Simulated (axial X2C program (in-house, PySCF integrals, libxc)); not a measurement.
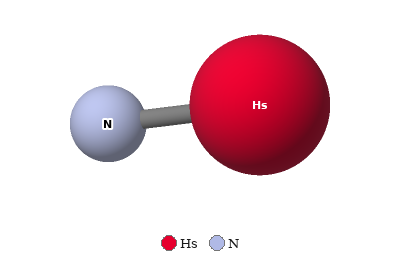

**Figure 1.** The molecule at the reference distance of 1.702 Å.

**HsN: relativistic diatomic calculation**

System: HsN. The reference is closed-shell HsN⁻; the roots are the vertical energies to take an electron from it, which leaves states of HsN. The distance is the PBE0 minimum at charge −1.
Method: EOM-IP-CCSD, two-component X2C with atomic mean-field Coulomb and Gaunt terms, Hs dyall-acv3z, N dyall-av3z (cores contracted) (axial X2C program (in-house, PySCF integrals, libxc)).

## Input
```
{"zs": [108, 7], "q": 0, "bas": ["dyall-acv3z", "dyall-av3z"], "r0": 1.85, "eom": "ip", "rq": -1, "thr": -2.0, "nmax": 95, "grid": [1, 0.96, 1.045, 0.92, 1.09, 1.15]}
```

The line is the task of a batch: nuclear charges, charge, bases, a first guess of the distance and further settings. This report covers the levels named above. The log is that of the reference distance 1.702 Å.

Launched within a batch (the task file carries these settings):
```bash
python <driver script> task.json out
```

## The program's output
```
two-component X2C + atomic mean field  HF
basis functions 287  fitting functions 1280  grid points 5076
iter        total energy     max residual
   1     -42817.218511305     3.23e+00
   2     -42817.271982556     2.22e-02
   3     -42817.274289256     1.17e-01
   4     -42817.275500774     5.14e-02
   5     -42817.275749168     6.74e-03
   6     -42817.275818913     1.32e-02
   7     -42817.275856002     5.58e-03
   8     -42817.275871717     1.24e-03
   9     -42817.275877069     2.23e-03
  10     -42817.275878910     7.92e-04
  11     -42817.275879580     3.52e-04
  12     -42817.275879843     4.36e-04
  13     -42817.275879968     1.13e-04
  14     -42817.275880009     4.90e-05
  15     -42817.275880016     3.74e-05
  16     -42817.275880016     5.85e-06
  17     -42817.275880016     3.79e-06
  18     -42817.275880016     4.59e-06
  19     -42817.275880016     1.60e-06
converged
one-electron -58131.71542321  Coulomb 15795.48064450  exact exchange -661.51159049  xc functional 0.00000000  nuclear repulsion 235.05168711  atomic mean-field constant -54.58119792
correlated 14  virtual 348  natural virtual 92  E(MP2) -0.564577229  MP2 remainder -0.045076861
iter   CCSD correlation   residual
   1     -0.428147296   3.82e-01
   2     -0.468005112   2.40e-01
   3     -0.474234658   6.03e-02
   4     -0.476136932   3.12e-02
   5     -0.476751647   1.39e-02
   6     -0.476876366   8.04e-03
   7     -0.476807488   4.71e-03
   8     -0.476846792   2.42e-03
   9     -0.476913200   1.33e-03
  10     -0.476856399   7.13e-04
  11     -0.476886081   4.04e-04
  12     -0.476876784   1.97e-04
  13     -0.476876519   9.34e-05
  14     -0.476875075   4.82e-05
  15     -0.476874465   2.40e-05
  16     -0.476874383   1.30e-05
  17     -0.476874412   8.39e-06
  18     -0.476874318   5.03e-06
  19     -0.476874382   2.83e-06
  20     -0.476874328   1.76e-06
  21     -0.476874354   1.12e-06
  22     -0.476874325   6.91e-07
  23     -0.476874341   4.30e-07
(T) -0.035267536314215496  T1 0.0563  D1 0.0946  max T2 0.092
EOM-IP-CCSD roots
2*Omega      energy/Eh   energy/eV  one-particle weight
    1       0.13220559      3.5975      0.943
    1       0.19348006      5.2649      0.028
    1       0.20967740      5.7056      0.872
    1       0.23193553      6.3113      0.885
    3       0.08013566      2.1806      0.917
    3       0.20577429      5.5994      0.859
    3       0.22243776      6.0528      0.041
    5       0.03514972      0.9565      0.929
```

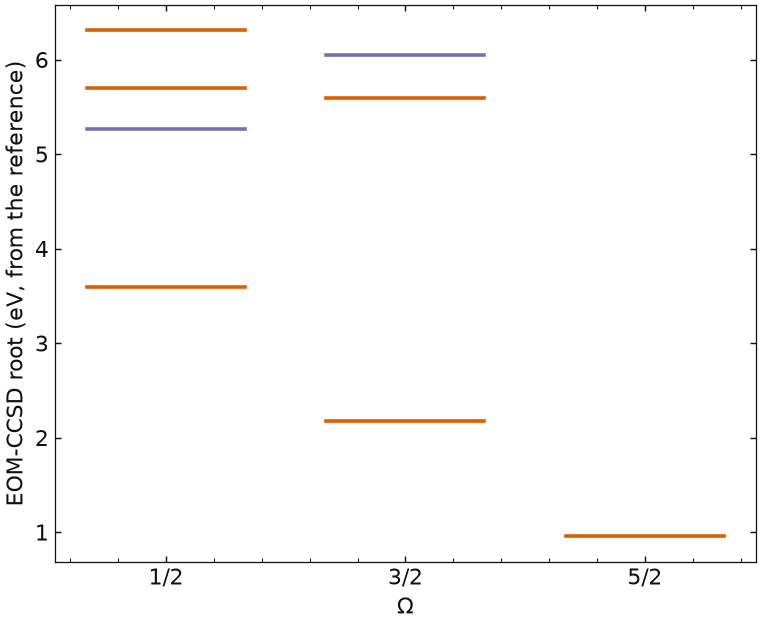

**Figure 2.** EOM-CCSD roots by Ω at 1.70 Å; roots whose one-particle weight is under 0.8 have the second colour. The lowest has Ω = 5/2 and lies at 0.956 eV, with one-particle weight 0.93. 2 of the 8 roots are less well described at this level.

## Key numbers

- outcome: converged
- HF energy of the reference HsN⁻: −42817.27588 hartree
- MP2 energy of the reference HsN⁻: −42817.84046 hartree
- CCSD energy of the reference HsN⁻ (with the MP2 share of the virtual spinors left out of the coupled-cluster step): −42817.79783 hartree
- CCSD(T) energy of the reference HsN⁻: −42817.83310 hartree
- T1 diagnostic (spinor form; for a closed shell √2 times the usual value): 0.056
- hardware: 1 thread of Intel Xeon @ 2.90GHz (Ice Lake), 192 GiB of memory available, shared host
- wall time: 25 s
- peak memory: 0.94 GiB
